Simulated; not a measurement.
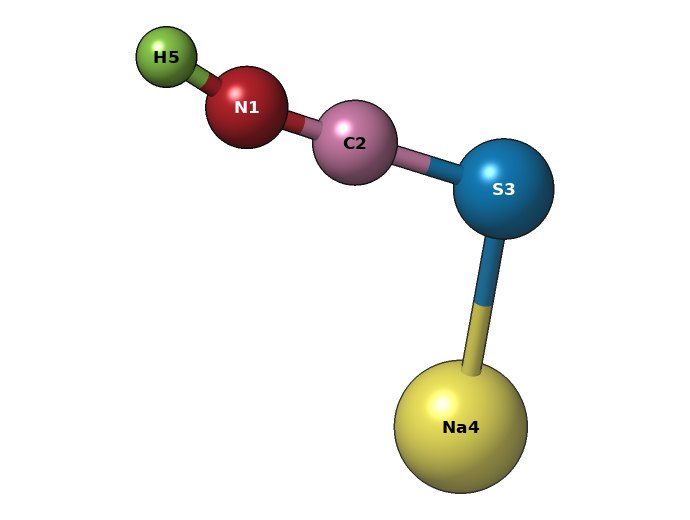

State: charge +1, singlet. Computed geometry: PBE-D4/def2-SVP optimisation. No frequency run is at hand to confirm it as a minimum.

Give these bond angles: C2–N1–H5, N1–C2–S3, C2–S3–Na4.

```tsv
angle	degrees
C2–N1–H5	166.6
N1–C2–S3	178.9
C2–S3–Na4	106.3
```

Time and hardware: the calculation behind this (5 atoms in its input) took 28 s of wall time on 2 threads of Arm Neoverse V1. The host was shared with other jobs. The program was a development build.
